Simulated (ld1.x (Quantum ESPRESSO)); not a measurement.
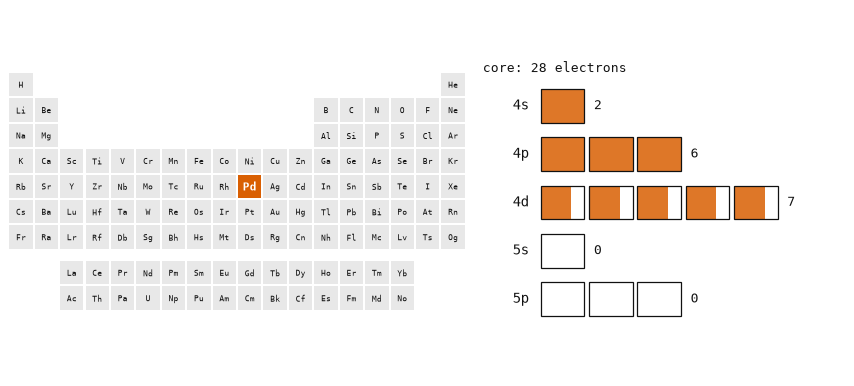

Fig. 1: Left, the place of palladium in the periodic table; right, the valence shells of the reference configuration: a box for each of the 2l + 1 orbitals, shaded by the share of the shell that is filled, with the electron count at the right.

**Run report: Pd, pseudopotential generation (part 1 of 2)**

System: palladium (Pd, Z = 46), core [Ar] 3d10, reference valence 4s2 4p6 4d7 5s0 5p0 (an ion of charge +3), valence charge 18.
Method: PAW potential, LDA (PZ), fully relativistic, made with ld1.x (Quantum ESPRESSO) 7.5.

**The input**
```
 &input
   title='Pd', zed=46., rel=2, dft='PZ', iswitch=3,
   config='[Kr] 4d7 5s0 5p0', rel_dist='average',
   nld=5, rlderiv=1.95, eminld=-11.0, emaxld=5.0, deld=0.04
 /
 &inputp
   pseudotype=3, lpaw=.true., tm=.true., lloc=-1, rcloc=1.05,
   nlcc=.true., new_core_ps=.true., rcore=1.15,
   which_augfun='PSQ', rmatch_augfun_nc=.true.,
   file_pseudopw='Pd.UPF', file_wfcaegen='ae.wfc', file_wfcncgen='nc.wfc', file_beta='beta', file_chi='chi', file_wfcusgen='us.wfc'
 /
6
4S  1  0   2.00   0.00  1.20  1.40  0.0
5S  2  0   0.00   0.00  1.20  1.40  0.0
4P  2  1   6.00   0.00  1.70  1.80  0.0
5P  3  1   0.00   0.00  1.70  1.80  0.0
4D  3  2   7.00   0.00  1.10  1.45  0.0
4D  3  2   0.00  -0.55  1.10  1.45  0.0
 &test
   configts(1)='4s2 4p6 4d7 5s0 5p0'
 /
```

**Input of the test run**
```
 &input
   title='Pd', zed=46., rel=2, dft='PZ', iswitch=2,
   config='[Kr] 4d7 5s0 5p0', rel_dist='average'
 /
 &test
   file_pseudo='Pd.UPF', nconf=8,
   configts(1)='4s2 4p6 4d7 5s0 5p0',
   configts(2)='4s2 4p6 4d10 5s0 5p0',
   configts(3)='4s2 4p6 4d9 5s0 5p0',
   configts(4)='4s2 4p6 4d8 5s0 5p0',
   configts(5)='4s2 4p6 4d9.5 5s0 5p0',
   configts(6)='4s2 4p6 4d6 5s0 5p0',
   configts(7)='4s2 4p5 4d10 5s0 5p0',
   configts(8)='4s2 4p6 4d8 5s1 5p0'
 /
```

Launched with:
```bash
ld1.x < Pd.in > Pd.out
```

**The program's output**
```
     Program LD1 v.7.5
     --------------------------- All-electron run ----------------------------

     Pd
     dirac relativistic calculation

     atomic number is 46.00
     dft =PZ   lsd =0 sic =0 latt =0  beta=0.20 tr2=1.0E-14
     Exchange-correlation= PZ
                           (   1   1   0   0   0   0   0)
     mesh =1235 r(mesh) =  99.12271 a.u. xmin = -7.00 dx = 0.01250
     1 Ry =  13.60569312 eV, c = 137.03599908

     n l j   nl                  e(Ry)          e(Ha)          e(eV)
     Spin orbit split results
     1 0 0.5 1S 1( 2.00)     -1776.0030      -888.0015    -24163.7518
     2 0 0.5 2S 1( 2.00)      -261.9374      -130.9687     -3563.8397
     2 1 0.5 2P 1( 2.00)      -243.3335      -121.6667     -3310.7206
     2 1 1.5 2P 1( 4.00)      -231.6363      -115.8181     -3151.5723
     3 0 0.5 3S 1( 2.00)       -49.7005       -24.8503      -676.2104
     3 1 0.5 3P 1( 2.00)       -42.3511       -21.1756      -576.2167
     3 1 1.5 3P 1( 4.00)       -40.3111       -20.1555      -548.4602
     4 0 0.5 4S 1( 2.00)        -9.2631        -4.6316      -126.0315
     4 1 0.5 4P 1( 2.00)        -6.9603        -3.4802       -94.7002
     4 1 1.5 4P 1( 4.00)        -6.6180        -3.3090       -90.0427
     3 2 1.5 3D 1( 4.00)       -27.2491       -13.6245      -370.7428
     3 2 2.5 3D 1( 6.00)       -26.8418       -13.4209      -365.2009
     4 2 1.5 4D 1( 2.80)        -3.1016        -1.5508       -42.2000
     4 2 2.5 4D 1( 4.20)        -3.0589        -1.5295       -41.6190
     5 0 0.5 5S 1( 0.00)        -2.2699        -1.1349       -30.8832
     5 1 0.5 5P 1( 0.00)        -1.7446        -0.8723       -23.7369
     5 1 1.5 5P 1( 0.00)        -1.6985        -0.8493       -23.1099
     Averaged results
     1 0     1S 1( 2.00)     -1776.0030      -888.0015    -24163.7518
     2 0     2S 1( 2.00)      -261.9374      -130.9687     -3563.8397
     2 1     2P 1( 6.00)      -235.5354      -117.7677     -3204.6218
     3 0     3S 1( 2.00)       -49.7005       -24.8503      -676.2104
     3 1     3P 1( 6.00)       -40.9911       -20.4956      -557.7123
     4 0     4S 1( 2.00)        -9.2631        -4.6316      -126.0315
     4 1     4P 1( 6.00)        -6.7321        -3.3661       -91.5952
     3 2     3D 1(10.00)       -27.0047       -13.5023      -367.4176
     4 2     4D 1( 7.00)        -3.0760        -1.5380       -41.8514
     5 0     5S 1( 0.00)        -2.2699        -1.1349       -30.8832
     5 1     5P 1( 0.00)        -1.7139        -0.8570       -23.3189

     final scf error:  5.8E-15 reached in  25 iterations

     Etot =  -10079.574905 Ry,   -5039.787453 Ha, -137139.602974 eV

     Ekin =   10525.907172 Ry,    5262.953586 Ha,  143212.262822 eV
     Encl =  -24314.079536 Ry,  -12157.039768 Ha, -330809.904738 eV
     Eh   =    3984.636450 Ry,    1992.318225 Ha,   54213.740751 eV
     Exc  =    -276.038992 Ry,    -138.019496 Ha,   -3755.701809 eV

     normalization and overlap integrals

     s(1S/1S) =  1.000000  <r> =   0.0319  <r2> =    0.0014  r(max) =   0.0207
     s(2S/2S) =  1.000000  <r> =   0.1381  <r2> =    0.0225  r(max) =   0.1175
     s(2P/2P) =  1.000000  <r> =   0.1172  <r2> =    0.0169  r(max) =   0.0904
     s(2P/2P) =  1.000000  <r> =   0.1222  <r2> =    0.0182  r(max) =   0.0950
     s(3S/3S) =  1.000000  <r> =   0.3797  <r2> =    0.1651  r(max) =   0.3443
     s(3P/3P) =  1.000000  <r> =   0.3716  <r2> =    0.1607  r(max) =   0.3275
     s(3P/3P) =  1.000000  <r> =   0.3825  <r2> =    0.1700  r(max) =   0.3401
     s(4S/4S) =  1.000000  <r> =   0.9371  <r2> =    0.9949  r(max) =   0.8469
     s(4P/4P) =  1.000000  <r> =   1.0034  <r2> =    1.1515  r(max) =   0.8903
     s(4P/4P) =  1.000000  <r> =   1.0328  <r2> =    1.2200  r(max) =   0.9129
     s(3D/3D) =  1.000000  <r> =   0.3557  <r2> =    0.1512  r(max) =   0.2819
     s(3D/3D) =  1.000000  <r> =   0.3592  <r2> =    0.1540  r(max) =   0.2819
     s(4D/4D) =  1.000000  <r> =   1.2994  <r2> =    1.9937  r(max) =   1.0474
     s(4D/4D) =  1.000000  <r> =   1.3127  <r2> =    2.0344  r(max) =   1.0606
     s(5S/5S) =  1.000000  <r> =   2.3667  <r2> =    6.2671  r(max) =   2.1358
     s(5P/5P) =  1.000000  <r> =   2.7058  <r2> =    8.2162  r(max) =   2.4202
     s(5P/5P) =  1.000000  <r> =   2.7683  <r2> =    8.5972  r(max) =   2.4815

     ------------------------ End of All-electron run ------------------------

     --------------------- Generating PAW atomic setup --------------------

      Generating local potential from pseudized AE potential:
      Matching radius rcloc =   1.0500

      Local pseudo, rcloc= 1.047 Estimated cut-off energy=    21.93 Ry

      Computing core charge for nlcc:

       r > 1.16 : true rho core
      Core charge pseudized with two Bessel functions
      Integrated core pseudo-charge :   0.78

     Fully relativistic calculation: |psi|^2

     Wfc 4S LC norm =  0.99958076 SC norm =  0.00041909 missing  0.00000015
     Speed at rcutus      0.935 a.u.,  v/c =  0.006823,  (v/c)^2 = -0.00004655

     Wfc 5S LC norm =  0.99992022 SC norm =  0.00007392 missing  0.00000586
     Speed at rcutus      0.832 a.u.,  v/c =  0.006073,  (v/c)^2 =  0.00003688

     Wfc 4P LC norm =  0.99963402 SC norm =  0.00036581 missing  0.00000017
     Speed at rcutus      0.521 a.u.,  v/c =  0.003799,  (v/c)^2 = -0.00001443

     Wfc 4P LC norm =  0.99965156 SC norm =  0.00034784 missing  0.00000060
     Speed at rcutus      0.525 a.u.,  v/c =  0.003833,  (v/c)^2 = -0.00001469

     Wfc 5P LC norm =  0.99993695 SC norm =  0.00006205 missing  0.00000101
     Speed at rcutus      0.909 a.u.,  v/c =  0.006630,  (v/c)^2 =  0.00004395

     Wfc 5P LC norm =  0.99993902 SC norm =  0.00005162 missing  0.00000935
     Speed at rcutus      0.858 a.u.,  v/c =  0.006264,  (v/c)^2 =  0.00003923

     Wfc 4D LC norm =  0.99977609 SC norm =  0.00022375 missing  0.00000016
     Speed at rcutus      1.457 a.u.,  v/c =  0.010634,  (v/c)^2 =  0.00011309

     Wfc 4D LC norm =  0.99978019 SC norm =  0.00021561 missing  0.00000419
     Speed at rcutus      1.474 a.u.,  v/c =  0.010753,  (v/c)^2 =  0.00011564
      Wfc-us  4S rcutus= 1.414  Estimated cut-off energy=    27.07 Ry
      Wfc-us  5S rcutus= 1.414  Estimated cut-off energy=    54.03 Ry
      Wfc-us  4P rcutus= 1.815  Estimated cut-off energy=    26.60 Ry
      Wfc-us  4P rcutus= 1.815  Estimated cut-off energy=    26.45 Ry
      Wfc-us  5P rcutus= 1.815  Estimated cut-off energy=    50.28 Ry
      Wfc-us  5P rcutus= 1.815  Estimated cut-off energy=    49.96 Ry
      Wfc-us  4D rcutus= 1.450  Estimated cut-off energy=    54.85 Ry
      Wfc-us  4D rcutus= 1.450  Estimated cut-off energy=    54.78 Ry
      Wfc-us  4D rcutus= 1.450  Estimated cut-off energy=    69.77 Ry
      Wfc-us  4D rcutus= 1.450  Estimated cut-off energy=    68.79 Ry

     Required augmentation: PSQ   radius:    1.800000

     Q pseudized with Bessel functions
     Expected ecutrho=     406.5989 due to l1=  2   l2=  2

     Estimated PAW energy = -497.946925 Ryd

     The PAW screened D coefficients
    26.76724    13.14844     0.00000     0.00000     0.00000     0.00000
     0.00000     0.00000     0.00000     0.00000
    13.14844     6.46475     0.00000     0.00000     0.00000     0.00000
     0.00000     0.00000     0.00000     0.00000
     0.00000     0.00000    -0.72403     0.00000     5.52756     0.00000
     0.00000     0.00000     0.00000     0.00000
     0.00000     0.00000     0.00000     0.05171     0.00000     5.32406
     0.00000     0.00000     0.00000     0.00000
     0.00000     0.00000     5.52756     0.00000     7.09706     0.00000
     0.00000     0.00000     0.00000     0.00000
     0.00000     0.00000     0.00000     5.32406     0.00000     6.29194
     0.00000     0.00000     0.00000     0.00000
     0.00000     0.00000     0.00000     0.00000     0.00000     0.00000
     0.49703     0.00000     0.43088     0.00000
     0.00000     0.00000     0.00000     0.00000     0.00000     0.00000
     0.00000     0.54179     0.00000     0.45460
     0.00000     0.00000     0.00000     0.00000     0.00000     0.00000
     0.43088     0.00000     0.38323     0.00000
     0.00000     0.00000     0.00000     0.00000     0.00000     0.00000
     0.00000     0.45460     0.00000     0.39639

     The PAW descreened D coefficients (US)
     3.01605     0.40592     0.00000     0.00000     0.00000     0.00000
     0.00000     0.00000     0.00000     0.00000
     0.40592    -2.88200     0.00000     0.00000     0.00000     0.00000
     0.00000     0.00000     0.00000     0.00000
     0.00000     0.00000     9.10360     0.00000    -5.66714     0.00000
     0.00000     0.00000     0.00000     0.00000
     0.00000     0.00000     0.00000     8.38242     0.00000    -3.81233
     0.00000     0.00000     0.00000     0.00000
     0.00000     0.00000    -5.66714     0.00000   -10.08262     0.00000
     0.00000     0.00000     0.00000     0.00000
     0.00000     0.00000     0.00000    -3.81233     0.00000    -9.10260
     0.00000     0.00000     0.00000     0.00000
     0.00000     0.00000     0.00000     0.00000     0.00000     0.00000
     3.63478     0.00000     1.05244     0.00000
     0.00000     0.00000     0.00000     0.00000     0.00000     0.00000
     0.00000     3.00842     0.00000     0.84596
     0.00000     0.00000     0.00000     0.00000     0.00000     0.00000
     1.05244     0.00000     1.23374     0.00000
     0.00000     0.00000     0.00000     0.00000     0.00000     0.00000
     0.00000     0.84596     0.00000     1.19222

     ------------------- End of pseudopotential generation -------------------

     --------------------------- All-electron run ----------------------------

     Pd
     dirac relativistic calculation

     atomic number is 46.00
     dft = SLA  PZ   NOGX NOGC   lsd =0 sic =0 latt =0  beta=0.20 tr2=1.0E-14
     Exchange-correlation=  SLA  PZ   NOGX NOGC
                           (   1   1   0   0   0   0   0)
     mesh =1235 r(mesh) =  99.12271 a.u. xmin = -7.00 dx = 0.01250
     1 Ry =  13.60569312 eV, c = 137.03599908

     n l j   nl                  e(Ry)          e(Ha)          e(eV)
     Spin orbit split results
     1 0 0.5 1S 1( 2.00)     -1776.0030      -888.0015    -24163.7518
     2 0 0.5 2S 1( 2.00)      -261.9374      -130.9687     -3563.8397
     2 1 0.5 2P 1( 2.00)      -243.3335      -121.6667     -3310.7206
     2 1 1.5 2P 1( 4.00)      -231.6363      -115.8181     -3151.5723
     3 0 0.5 3S 1( 2.00)       -49.7005       -24.8503      -676.2104
     3 1 0.5 3P 1( 2.00)       -42.3511       -21.1756      -576.2167
     3 1 1.5 3P 1( 4.00)       -40.3111       -20.1555      -548.4602
     4 0 0.5 4S 1( 2.00)        -9.2631        -4.6316      -126.0315
     4 1 0.5 4P 1( 2.00)        -6.9603        -3.4802       -94.7002
     4 1 1.5 4P 1( 4.00)        -6.6180        -3.3090       -90.0427
     3 2 1.5 3D 1( 4.00)       -27.2491       -13.6245      -370.7428
     3 2 2.5 3D 1( 6.00)       -26.8418       -13.4209      -365.2009
     4 2 1.5 4D 1( 2.80)        -3.1016        -1.5508       -42.2000
     4 2 2.5 4D 1( 4.20)        -3.0589        -1.5295       -41.6190
     5 0 0.5 5S 1( 0.00)        -2.2699        -1.1349       -30.8832
     5 1 0.5 5P 1( 0.00)        -1.7446        -0.8723       -23.7369
     5 1 1.5 5P 1( 0.00)        -1.6985        -0.8493       -23.1099
     Averaged results
     1 0     1S 1( 2.00)     -1776.0030      -888.0015    -24163.7518
     2 0     2S 1( 2.00)      -261.9374      -130.9687     -3563.8397
     2 1     2P 1( 6.00)      -235.5354      -117.7677     -3204.6218
     3 0     3S 1( 2.00)       -49.7005       -24.8503      -676.2104
     3 1     3P 1( 6.00)       -40.9911       -20.4956      -557.7123
     4 0     4S 1( 2.00)        -9.2631        -4.6316      -126.0315
     4 1     4P 1( 6.00)        -6.7321        -3.3661       -91.5952
     3 2     3D 1(10.00)       -27.0047       -13.5023      -367.4176
     4 2     4D 1( 7.00)        -3.0760        -1.5380       -41.8514
     5 0     5S 1( 0.00)        -2.2699        -1.1349       -30.8832
     5 1     5P 1( 0.00)        -1.7139        -0.8570       -23.3189

     final scf error:  5.8E-15 reached in  25 iterations

     Etot =  -10079.574905 Ry,   -5039.787453 Ha, -137139.602974 eV

     Ekin =   10525.907172 Ry,    5262.953586 Ha,  143212.262822 eV
     Encl =  -24314.079536 Ry,  -12157.039768 Ha, -330809.904738 eV
     Eh   =    3984.636450 Ry,    1992.318225 Ha,   54213.740751 eV
     Exc  =    -276.038992 Ry,    -138.019496 Ha,   -3755.701809 eV

     normalization and overlap integrals

     s(1S/1S) =  1.000000  <r> =   0.0319  <r2> =    0.0014  r(max) =   0.0207
     s(2S/2S) =  1.000000  <r> =   0.1381  <r2> =    0.0225  r(max) =   0.1175
     s(2P/2P) =  1.000000  <r> =   0.1172  <r2> =    0.0169  r(max) =   0.0904
     s(2P/2P) =  1.000000  <r> =   0.1222  <r2> =    0.0182  r(max) =   0.0950
     s(3S/3S) =  1.000000  <r> =   0.3797  <r2> =    0.1651  r(max) =   0.3443
     s(3P/3P) =  1.000000  <r> =   0.3716  <r2> =    0.1607  r(max) =   0.3275
     s(3P/3P) =  1.000000  <r> =   0.3825  <r2> =    0.1700  r(max) =   0.3401
     s(4S/4S) =  1.000000  <r> =   0.9371  <r2> =    0.9949  r(max) =   0.8469
     s(4P/4P) =  1.000000  <r> =   1.0034  <r2> =    1.1515  r(max) =   0.8903
     s(4P/4P) =  1.000000  <r> =   1.0328  <r2> =    1.2200  r(max) =   0.9129
     s(3D/3D) =  1.000000  <r> =   0.3557  <r2> =    0.1512  r(max) =   0.2819
     s(3D/3D) =  1.000000  <r> =   0.3592  <r2> =    0.1540  r(max) =   0.2819
     s(4D/4D) =  1.000000  <r> =   1.2994  <r2> =    1.9937  r(max) =   1.0474
     s(4D/4D) =  1.000000  <r> =   1.3127  <r2> =    2.0344  r(max) =   1.0606
     s(5S/5S) =  1.000000  <r> =   2.3667  <r2> =    6.2671  r(max) =   2.1358
     s(5P/5P) =  1.000000  <r> =   2.7058  <r2> =    8.2162  r(max) =   2.4202
     s(5P/5P) =  1.000000  <r> =   2.7683  <r2> =    8.5972  r(max) =   2.4815

     ------------------------ End of All-electron run ------------------------

     Computing logarithmic derivative in   1.94474
     Computing logarithmic derivative in   1.94474
     Computing the partial wave expansion
     R is outside the sphere for l=    0 j= 0.50
     R is outside the sphere for l=    0 j= 0.50
     R is outside the sphere for l=    1 j= 0.50
     R is outside the sphere for l=    1 j= 0.50
     R is outside the sphere for l=    1 j= 1.50
     R is outside the sphere for l=    1 j= 1.50
     R is outside the sphere for l=    2 j= 1.50
     R is outside the sphere for l=    2 j= 1.50
     R is outside the sphere for l=    2 j= 2.50
     R is outside the sphere for l=    2 j= 2.50

     ---------------------- Testing the pseudopotential ----------------------

     Pd
     dirac relativistic calculation

     atomic number is 46.00   valence charge is 18.00
     dft = SLA  PZ   NOGX NOGC   lsd =0 sic =0 latt =0  beta=0.20 tr2=1.0E-14
     mesh =1235 r(mesh) =  99.12271 xmin = -7.00 dx = 0.01250

     n l  j  nl             e AE (Ry)       e PS (Ry)    De AE-PS (Ry)
     1 0 0.5 4S   1( 2.00)       -9.26314       -9.26315        0.00000
     2 1 0.5 4P   1( 2.00)       -6.96034       -6.96034        0.00001
     2 1 1.5 4P   1( 4.00)       -6.61802       -6.61802        0.00001
     3 2 1.5 4D   1( 2.80)       -3.10164       -3.10164        0.00000
     3 2 2.5 4D   1( 4.20)       -3.05894       -3.05896        0.00002
     2 0 0.5 5S   1( 0.00)       -2.26987       -2.26987       -0.00001
     3 1 0.5 5P   1( 0.00)       -1.74463       -1.74462       -0.00001
     3 1 1.5 5P   1( 0.00)       -1.69855       -1.69855        0.00000

     eps = 5.1E-15  iter =  4

     Etot =  -10079.574905 Ry,   -5039.787453 Ha, -137139.602974 eV
     Etotps =  -497.946972 Ry,    -248.973486 Ha,   -6774.913691 eV

     Ekin =     345.711528 Ry,     172.855764 Ha,    4703.644962 eV
     Encl =    -745.900416 Ry,    -372.950208 Ha,  -10148.492157 eV
     Ehrt =     178.280930 Ry,      89.140465 Ha,    2425.635619 eV
     Ecxc =    -276.039014 Ry,    -138.019507 Ha,   -3755.702115 eV
     (Ecc =      -0.845583 Ry,      -0.422791 Ha,     -11.504739 eV)

     ---------------------- End of pseudopotential test ----------------------
```

**Output of the test run (extracts)**
```
     ---------------------- Testing the pseudopotential ----------------------

     Pd
     dirac relativistic calculation

     atomic number is 46.00   valence charge is 18.00
     dft =SLA  PZ   NOGX NOGC   lsd =0 sic =0 latt =0  beta=0.20 tr2=1.0E-14
     mesh =1235 r(mesh) =  99.12271 xmin = -7.00 dx = 0.01250

     n l  j  nl             e AE (Ry)       e PS (Ry)    De AE-PS (Ry)
     1 0 0.5 4S   1( 2.00)       -9.26314       -9.26315        0.00000
     2 1 0.5 4P   1( 2.00)       -6.96034       -6.96034        0.00001
     2 1 1.5 4P   1( 4.00)       -6.61802       -6.61802        0.00001
     3 2 1.5 4D   1( 2.80)       -3.10164       -3.10164        0.00000
     3 2 2.5 4D   1( 4.20)       -3.05894       -3.05896        0.00002
     2 0 0.5 5S   1( 0.00)       -2.26987       -2.26987       -0.00001
     3 1 0.5 5P   1( 0.00)       -1.74463       -1.74462       -0.00001
     3 1 1.5 5P   1( 0.00)       -1.69855       -1.69855        0.00000

     eps = 5.1E-15  iter =  4

     Etot =  -10079.574905 Ry,   -5039.787453 Ha, -137139.602974 eV
     Etotps =  -497.946972 Ry,    -248.973486 Ha,   -6774.913691 eV

     Ekin =     345.711528 Ry,     172.855764 Ha,    4703.644962 eV
     Encl =    -745.900416 Ry,    -372.950208 Ha,  -10148.492157 eV
     Ehrt =     178.280930 Ry,      89.140465 Ha,    2425.635619 eV
     Ecxc =    -276.039014 Ry,    -138.019507 Ha,   -3755.702115 eV
     (Ecc =      -0.845583 Ry,      -0.422791 Ha,     -11.504739 eV)

     ---------------------- End of pseudopotential test ----------------------

     ---------------------- Testing the pseudopotential ----------------------

     Pd
     dirac relativistic calculation

     atomic number is 46.00   valence charge is 18.00
     dft =SLA  PZ   NOGX NOGC   lsd =0 sic =0 latt =0  beta=0.20 tr2=1.0E-14
     mesh =1235 r(mesh) =  99.12271 xmin = -7.00 dx = 0.01250

     n l  j  nl             e AE (Ry)       e PS (Ry)    De AE-PS (Ry)
     1 0 0.5 4S   1( 2.00)       -6.27618       -6.28576        0.00958  !
     2 1 0.5 4P   1( 2.00)       -4.00109       -4.00829        0.00720  !
     2 1 1.5 4P   1( 4.00)       -3.67060       -3.67667        0.00607  !
     3 2 1.5 4D   1( 4.00)       -0.33682       -0.33786        0.00104
     3 2 2.5 4D   1( 6.00)       -0.30456       -0.30528        0.00072
     2 0 0.5 5S   1( 0.00)       -0.26616       -0.26456       -0.00160
     3 1 0.5 5P   1( 0.00)       -0.03104       -0.03143        0.00039
     3 1 1.5 5P   1( 0.00)       -0.02460       -0.02473        0.00013

     eps = 3.7E-15  iter = 17

     Etot =  -10084.357268 Ry,   -5042.178634 Ha, -137204.670334 eV
     Etotps =  -502.736048 Ry,    -251.368024 Ha,   -6840.072396 eV
     dEtot_ae =      -4.782363 Ry
     dEtot_ps =      -4.789077 Ry,   Delta E=       0.006714 Ry

     Ekin =     346.647729 Ry,     173.323864 Ha,    4716.382619 eV
     Encl =    -796.566988 Ry,    -398.283494 Ha,  -10837.845989 eV
     Ehrt =     225.904114 Ry,     112.952057 Ha,    3073.582055 eV
     Ecxc =    -278.720904 Ry,    -139.360452 Ha,   -3792.191081 eV
     (Ecc =      -0.845583 Ry,      -0.422791 Ha,     -11.504739 eV)
```

(Continued in part 2.) Outcome of the run: generated.

The run behind this took 2.1 s (wall time) on one thread (processor not recorded).
